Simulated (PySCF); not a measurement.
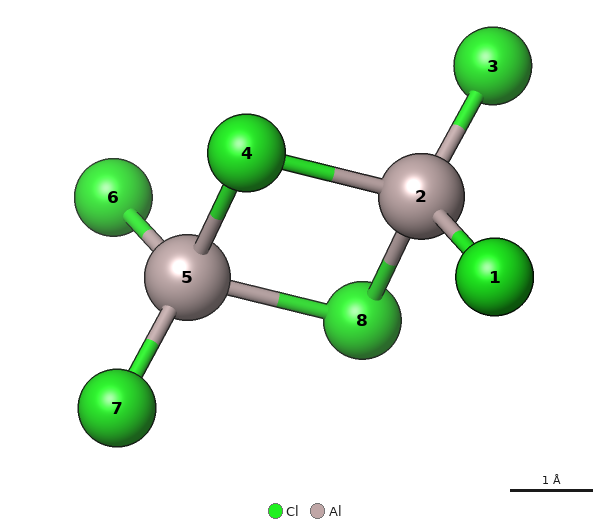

The atoms are numbered. The geometry was computed by an optimisation with PBE0-D3(BJ)/def2-SVP. No frequency run is at hand to confirm it as a minimum.

Which atoms are bonded, and how long are the bonds?

| bond | length (Å) |
| --- | --- |
| Cl1–Al2 | 2.082 |
| Al2–Cl3 | 2.081 |
| Al2–Cl4 | 2.276 |
| Al2–Cl8 | 2.279 |
| Cl4–Al5 | 2.279 |
| Al5–Cl6 | 2.082 |
| Al5–Cl7 | 2.081 |
| Al5–Cl8 | 2.276 |

Run time: the PBE0-D3(BJ)/def2-SVP geometry optimisation behind this (8 atoms in its input) took 1.7 min (wall time) on one thread (processor not recorded).
